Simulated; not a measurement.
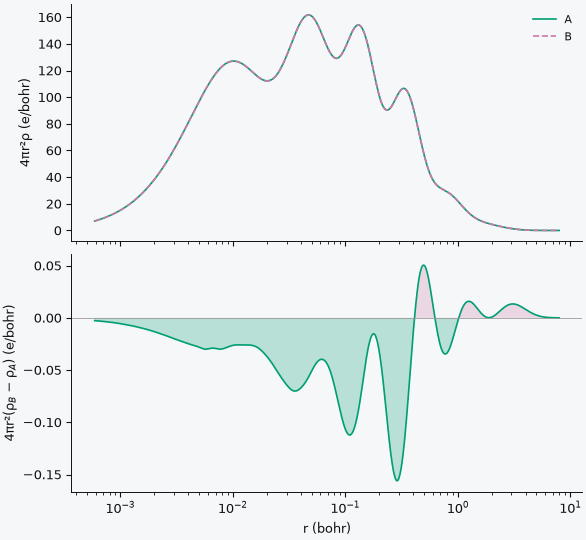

The astatine ion At⁺ in [Xe] 4f14 5d10 6s2 6p4 (open shells shared over both j by 2j + 1) was computed by two methods: Slater X-alpha with alpha = 0.881; Slater X-alpha with alpha = 0.903. Both runs are Dirac and spherical. Computed with the in-house radial solver.

The plot shows both radial densities and the radial density of run B less that of run A; on the logarithmic r axis, areas aren't charges.

A is Slater X-alpha with alpha = 0.903 and B is Slater X-alpha with alpha = 0.881.

Question: Where does the charge move between the methods?

Answer: B holds 0.040 electrons more than A where the difference is positive (most at r = 0.50 bohr) and as many fewer where it is negative (most at r = 0.29 bohr), out of 84 electrons.

Time and hardware: two timed runs behind this took 0.18 s of wall time each, on one thread (processor not recorded).
